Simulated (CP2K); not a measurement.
# One shape, several levels: H2 (hydrogen)

We compute a comparison of 3 runs (HF/3-21G, PBE0/def2-SVP, MP2/6-31+G*) of H2 (hydrogen). 

The calculation is run with CP2K 2026.2.

### Step 1. The structure to begin with

H2 has 2 atoms, charge 0, and is taken as a singlet. SMILES: `[H][H]`. The coordinates come from a PBE0-D4/def2-TZVP relaxation.

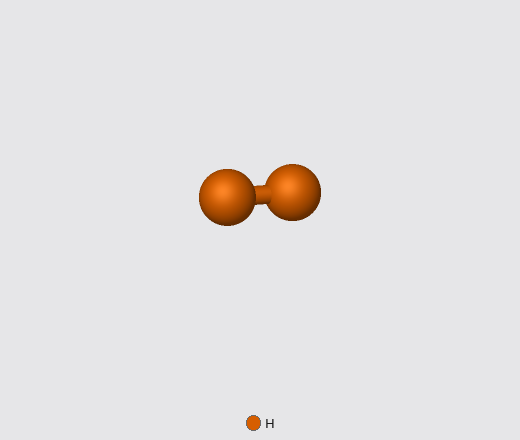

Viewed from a chosen angle; hydrogen orange.

### Step 2. Energy and gradient at HF/3-21G (run 1)

Contents of mol.inp:

```
&GLOBAL
   PROJECT mol
   RUN_TYPE ENERGY_FORCE
   PRINT_LEVEL MEDIUM
&END
&FORCE_EVAL
   METHOD QUICKSTEP
   &DFT
      BASIS_SET_FILE_NAME ./3_21g.basis
      POTENTIAL_FILE_NAME POTENTIAL
      ! Quickstep
      &QS
         METHOD GAPW
         EPS_DEFAULT 1.0E-10
      &END
      ! real-space grids
      &MGRID
         CUTOFF 280
         REL_CUTOFF 50
         NGRIDS 4
      &END
      ! isolated system
      &POISSON
         PERIODIC NONE
         POISSON_SOLVER MULTIPOLE
      &END
      ! SCF settings
      &SCF
         SCF_GUESS ATOMIC
         EPS_SCF 1.0E-07
         MAX_SCF 150
         ADDED_MOS 5
         &DIAGONALIZATION
            ALGORITHM STANDARD
         &END
         &MIXING
            METHOD DIRECT_P_MIXING
            ALPHA 0.4
         &END
      &END
      ! exchange and correlation
      &XC
         &XC_FUNCTIONAL NONE
         &END
         &HF
            FRACTION 1
            &SCREENING
               EPS_SCHWARZ 1.0E-10
            &END
            &MEMORY
               MAX_MEMORY 1050
            &END
         &END
      &END
      &PRINT
         &MOMENTS
            PERIODIC F
            REFERENCE COM
            MAX_MOMENT 1
         &END
         &MO ON
            ENERGIES T
            OCCUPATION_NUMBERS T
            NDIGITS 6
            &EACH
               QS_SCF 0
            &END
            ADD_LAST NUMERIC
         &END
         &LOWDIN ON
         &END
         &HIRSHFELD OFF
         &END
         &MO_MOLDEN ON
            NDIGITS 8
         &END
      &END
   &END
   &SUBSYS
      &CELL
         ABC 7.6 7.2 7.3
         PERIODIC NONE
      &END
      &COORD
         H      4.119300     3.500800     3.815500
         H      3.480700     3.699200     3.484500
      &END
      &KIND H
         BASIS_SET 3-21G
         POTENTIAL ALL
         LEBEDEV_GRID 194
         RADIAL_GRID 100
      &END
   &END
   &PRINT
      &FORCES ON
      &END
   &END
&END
```

The run is started by

```bash
$ OMP_NUM_THREADS=1 cp2k.psmp mol.inp > mol.out
```

The program printed:

```text
CP2K| version string:                                       CP2K version 2026.2
[...]
 GLOBAL| Method name                                                        CP2K
[...]
 GLOBAL| Run type                                                   ENERGY_FORCE
[...]
 *** WARNING in qs_environment.F:2210 :: More added MOs requested than     ***
 *** available. The full set of unoccupied MOs will be used. Use           ***
 *** 'ADDED_MOS -1' to always use all available MOs and to get rid of this ***
[...]
 DFT| Spin restricted Kohn-Sham (RKS) calculation                            RKS
 DFT| Multiplicity                                                             1
[...]
 DFT| Charge                                                                   0
[...]
 QS| Method:                                                                GAPW
[...]
 QS| Density cutoff [a.u.]:                                                140.0
[...]
 QS| Relative density cutoff [a.u.]:                                        25.0
[...]
                             - Atoms:                                          2
[...]
                             - Spherical basis functions:                      4
[...]
 Number of electrons:                                                          2
[...]
     1 P_Mix/Diag. 0.40E+00    0.3     0.36333172        -0.8501093491 -8.50E-01
[...]
    10 DIIS/Diag.  0.17E-08    0.3     4.8273E-10        -1.1228694495 -8.95E-11
  *** SCF run converged in    10 steps ***
[...]
  Overlap energy of the core charge distribution:               0.00000043911867
  Self energy of the core charge distribution:                 -2.82094791773878
  Core Hamiltonian energy:                                      0.96578320328526
  Hartree energy:                                               1.38288174799047
  Exchange-correlation energy:                                  0.00000000000000
  Hartree-Fock Exchange energy:                                -0.65058692213531
[...]
                     Mulliken Population Analysis
 #  Atom  Element  Kind  Atomic population                           Net charge
       1     H        1          1.000000                             -0.000000
       2     H        1          1.000000                              0.000000
 # Total charge                              2.000000                  0.000000
[...]
  Dipole moment [Debye]
    X= -0.7873115E-13 Y=  0.2444475E-13 Z= -0.4070598E-13  Total=      0.0000000
  Decoupling Energy:                                              -0.0000000000
 ENERGY| Total FORCE_EVAL ( QS ) energy [hartree]             -1.122869449479684
 FORCES| Atomic forces [hartree/bohr]
 FORCES|   Atom     x               y               z               |f|
 FORCES|      1 -7.29117667E-03  2.27636084E-03 -3.74030697E-03   8.50487931E-03
 FORCES|      2  7.29117667E-03 -2.27636084E-03  3.74030697E-03   8.50487931E-03
 FORCES| Sum     1.43609083E-14 -5.65953534E-16  1.21430643E-15
 FORCES| Total atomic force                                       1.44232635E-14
[...]
```

It took 5.1 s on 1 thread of AMD EPYC (Zen 3), shared host; peak memory 0.34 GiB.

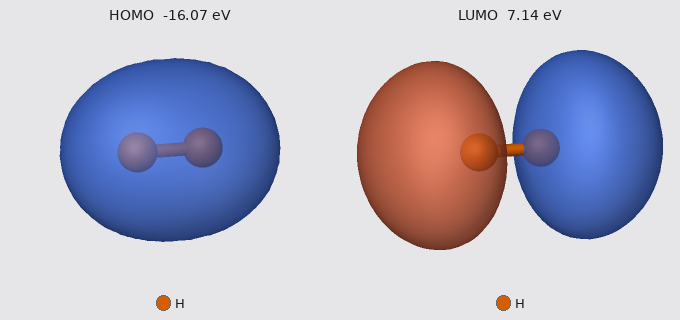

Frontier orbitals of this run, surfaces at ±0.2 Å^-3/2.

### Step 3. Energy and forces at PBE0/def2-SVP (run 2)

Contents of job.inp:

```
&GLOBAL
   PROJECT job
   RUN_TYPE ENERGY_FORCE
   PRINT_LEVEL MEDIUM
&END GLOBAL

&FORCE_EVAL
   METHOD Quickstep
   &DFT
      BASIS_SET_FILE_NAME ./def2_svp.basis
      POTENTIAL_FILE_NAME POTENTIAL
      # Quickstep
      &QS
         METHOD GAPW
         EPS_DEFAULT 1.0E-10
      &END QS
      &MGRID
         CUTOFF 280
         REL_CUTOFF 50
         NGRIDS 4
      &END MGRID
      # cluster boundary conditions
      &POISSON
         PERIODIC NONE
         POISSON_SOLVER MULTIPOLE
      &END POISSON
      &SCF
         SCF_GUESS ATOMIC
         EPS_SCF 1.0E-07
         MAX_SCF 80
         ADDED_MOS 5
         &DIAGONALIZATION
            ALGORITHM STANDARD
         &END DIAGONALIZATION
         &MIXING
            METHOD DIRECT_P_MIXING
            ALPHA 0.4
         &END MIXING
      &END SCF
      # exchange and correlation
      &XC
         &XC_FUNCTIONAL
            &HYB_GGA_XC_PBEH
            &END HYB_GGA_XC_PBEH
         &END XC_FUNCTIONAL
         # exact exchange
         &HF
            FRACTION 0.25
            &SCREENING
               EPS_SCHWARZ 1.0E-10
            &END SCREENING
            &MEMORY
               MAX_MEMORY 1050
            &END MEMORY
         &END HF
      &END XC
      &PRINT
         &MOMENTS
            PERIODIC F
            REFERENCE COM
            MAX_MOMENT 1
         &END MOMENTS
         &MO ON
            ENERGIES T
            OCCUPATION_NUMBERS T
            NDIGITS 6
            &EACH
               QS_SCF 0
            &END EACH
            ADD_LAST NUMERIC
         &END MO
         &LOWDIN ON
         &END LOWDIN
         &HIRSHFELD OFF
         &END HIRSHFELD
      &END PRINT
   &END DFT
   # atoms, cell and kinds
   &SUBSYS
      &CELL
         ABC 7.6 7.2 7.3
         PERIODIC NONE
      &END CELL
      &COORD
         H      0.319300    -0.099200     0.165500
         H     -0.319300     0.099200    -0.165500
      &END COORD
      &TOPOLOGY
         &CENTER_COORDINATES
         &END CENTER_COORDINATES
      &END TOPOLOGY
      &KIND H
         BASIS_SET def2-SVP
         POTENTIAL ALL
         LEBEDEV_GRID 194
         RADIAL_GRID 100
      &END KIND
   &END SUBSYS
   # extra output
   &PRINT
      &FORCES ON
      &END FORCES
   &END PRINT
&END FORCE_EVAL
```

The run is started by

```bash
$ OMP_NUM_THREADS=1 cp2k.psmp -i job.inp -o job.out
```

The program printed, cut to the lines that bear on the results:

```text
CP2K| version string:                                       CP2K version 2026.2
[...]
 GLOBAL| Method name                                                        CP2K
[...]
 GLOBAL| Run type                                                   ENERGY_FORCE
[...]
 DFT| Spin restricted Kohn-Sham (RKS) calculation                            RKS
 DFT| Multiplicity                                                             1
[...]
 DFT| Charge                                                                   0
[...]
 FUNCTIONAL| HYB_GGA_XC_PBEH:
[...]
 QS| Method:                                                                GAPW
[...]
 QS| Density cutoff [a.u.]:                                                140.0
[...]
 QS| Relative density cutoff [a.u.]:                                        25.0
[...]
                             - Atoms:                                          2
[...]
                             - Spherical basis functions:                     10
[...]
 Number of electrons:                                                          2
[...]
     1 P_Mix/Diag. 0.40E+00    1.2     0.35911079        -0.9501951244 -9.50E-01
[...]
    10 DIIS/Diag.  0.12E-07    1.0     1.0896E-09        -1.1636333956 -2.25E-08
  *** SCF run converged in    10 steps ***
[...]
  Overlap energy of the core charge distribution:               0.00000043911867
  Self energy of the core charge distribution:                 -2.82094791773878
  Core Hamiltonian energy:                                      0.95810181961020
  Hartree energy:                                               1.11569385348553
  Exchange-correlation energy:                                 -0.51720469999277
  Hartree-Fock Exchange energy:                                -0.16448254087815
[...]
                     Mulliken Population Analysis
 #  Atom  Element  Kind  Atomic population                           Net charge
       1     H        1          1.000000                              0.000000
       2     H        1          1.000000                             -0.000000
 # Total charge                              2.000000                  0.000000
[...]
  Dipole moment [Debye]
    X=  0.1174336E-11 Y= -0.2447297E-12 Z=  0.4058605E-12  Total=      0.0000000
  Decoupling Energy:                                              -0.0000000000
 ENERGY| Total FORCE_EVAL ( QS ) energy [hartree]             -1.163633395595482
[...]
```

It took 15 s on 1 thread of AMD EPYC (Zen 3), shared host; peak memory 0.36 GiB.

### Step 4. The energy at MP2/6-31+G(d) (spherical functions) (run 3)

Contents of mol.inp:

```
&GLOBAL
  PROJECT mol
  RUN_TYPE ENERGY
  PRINT_LEVEL MEDIUM
&END GLOBAL
&FORCE_EVAL
  METHOD QS
  &DFT
    BASIS_SET_FILE_NAME ./6_31pgs.basis
    POTENTIAL_FILE_NAME POTENTIAL
    &QS
      METHOD GAPW
      EPS_DEFAULT 1.0E-10
    &END QS
    &MGRID
      CUTOFF 280
      REL_CUTOFF 50
      NGRIDS 4
    &END MGRID
    ! cluster boundary conditions
    &POISSON
      PERIODIC NONE
      POISSON_SOLVER MULTIPOLE
    &END POISSON
    ! self-consistent field
    &SCF
      SCF_GUESS ATOMIC
      EPS_SCF 1.0E-07
      MAX_SCF 80
      ADDED_MOS 10
      &DIAGONALIZATION
        ALGORITHM STANDARD
      &END DIAGONALIZATION
      &MIXING
        METHOD DIRECT_P_MIXING
        ALPHA 0.4
      &END MIXING
    &END SCF
    &XC
      &XC_FUNCTIONAL NONE
      &END XC_FUNCTIONAL
      ! exact exchange
      &HF
        FRACTION 1
        &SCREENING
          EPS_SCHWARZ 1.0E-10
        &END SCREENING
        &MEMORY
          MAX_MEMORY 1050
        &END MEMORY
      &END HF
      &WF_CORRELATION
        &MP2
          METHOD DIRECT_CANONICAL
        &END MP2
        MEMORY 900
      &END WF_CORRELATION
    &END XC
    &PRINT
      &MOMENTS
        PERIODIC F
        REFERENCE COM
        MAX_MOMENT 1
      &END MOMENTS
      &MO ON
        ENERGIES T
        OCCUPATION_NUMBERS T
        NDIGITS 6
        &EACH
          QS_SCF 0
        &END EACH
        ADD_LAST NUMERIC
      &END MO
      &LOWDIN ON
      &END LOWDIN
      &HIRSHFELD OFF
      &END HIRSHFELD
    &END PRINT
  &END DFT
  ! structure
  &SUBSYS
    &CELL
      ABC 9.2 8.8 8.9
      PERIODIC NONE
    &END CELL
    &COORD
      UNIT bohr
      H      0.6033896    -0.1874608     0.3127497
      H     -0.6033896     0.1874608    -0.3127497
    &END COORD
    &TOPOLOGY
      &CENTER_COORDINATES
      &END CENTER_COORDINATES
    &END TOPOLOGY
    &KIND H
      BASIS_SET 6-31pGs
      POTENTIAL ALL
      LEBEDEV_GRID 194
      RADIAL_GRID 100
    &END KIND
  &END SUBSYS
&END FORCE_EVAL
```

The run is started by

```bash
$ OMP_NUM_THREADS=1 cp2k.psmp mol.inp > mol.out
```

The program printed:

```text
CP2K| version string:                                       CP2K version 2026.2
[...]
 GLOBAL| Method name                                                        CP2K
[...]
 GLOBAL| Run type                                                         ENERGY
[...]
 *** WARNING in qs_environment.F:2210 :: More added MOs requested than     ***
 *** available. The full set of unoccupied MOs will be used. Use           ***
 *** 'ADDED_MOS -1' to always use all available MOs and to get rid of this ***
[...]
 DFT| Spin restricted Kohn-Sham (RKS) calculation                            RKS
 DFT| Multiplicity                                                             1
[...]
 DFT| Charge                                                                   0
[...]
 QS| Method:                                                                GAPW
[...]
 QS| Density cutoff [a.u.]:                                                140.0
[...]
 QS| Relative density cutoff [a.u.]:                                        25.0
[...]
                             - Atoms:                                          2
[...]
                             - Spherical basis functions:                      4
[...]
 Number of electrons:                                                          2
[...]
     1 P_Mix/Diag. 0.40E+00    0.3     0.34394353        -0.8540491161 -8.54E-01
[...]
    10 DIIS/Diag.  0.36E-08    0.3     1.2159E-09        -1.1265346044 -1.35E-10
  *** SCF run converged in    10 steps ***
[...]
  Overlap energy of the core charge distribution:               0.00000043911798
  Self energy of the core charge distribution:                 -2.82094791773878
  Core Hamiltonian energy:                                      0.96447847114139
  Hartree energy:                                               1.07104720193937
  Exchange-correlation energy:                                  0.00000000000000
  Hartree-Fock Exchange energy:                                -0.64789871108772
[...]
                     Mulliken Population Analysis
 #  Atom  Element  Kind  Atomic population                           Net charge
       1     H        1          1.000000                             -0.000000
       2     H        1          1.000000                              0.000000
 # Total charge                              2.000000                  0.000000
[...]
  Dipole moment [Debye]
    X= -0.2894851E-11 Y=  0.8993765E-12 Z= -0.1500336E-11  Total=      0.0000000
[...]
 ENERGY| Total FORCE_EVAL ( QS ) energy [hartree]             -1.143979059650086
[...]
```

Run time: 6 s. Hardware: 1 thread of AMD EPYC (Zen 3), shared host; peak memory 0.44 GiB.

### Step 5. The series

```
run                              level  iteration cap        properties  energy (Eh)  dipole moment (D)  HOMO energy (eV)  LUMO energy (eV)  wall time
  1                           HF/3-21G            150  (lowdin, molden)    -1.122869               0.00            -16.07              7.14      5.1 s
  2                      PBE0/def2-SVP             80          (lowdin)    -1.163633               0.00            -11.88              2.43       15 s
  3  MP2/6-31+G* (spherical functions)             80          (lowdin)    -1.143979               0.00            -16.16              6.45        6 s
```

### Step 6. Summary of results

| quantity | value |
| --- | --- |
| run 3: total energy | -1.14398 Eh |
| run 3: dipole moment (of the density that the program reports) | 0.00 D |
| run 3: HOMO energy (Hartree–Fock orbitals) | -16.16 eV |
| run 3: LUMO energy (Hartree–Fock orbitals) | 6.45 eV |
| run 3: HOMO–LUMO gap (Hartree–Fock orbitals) | 22.61 eV |
| run 3: correlation energy | -17.4 mEh |

All runs together took 26 s, the longest 15 s.
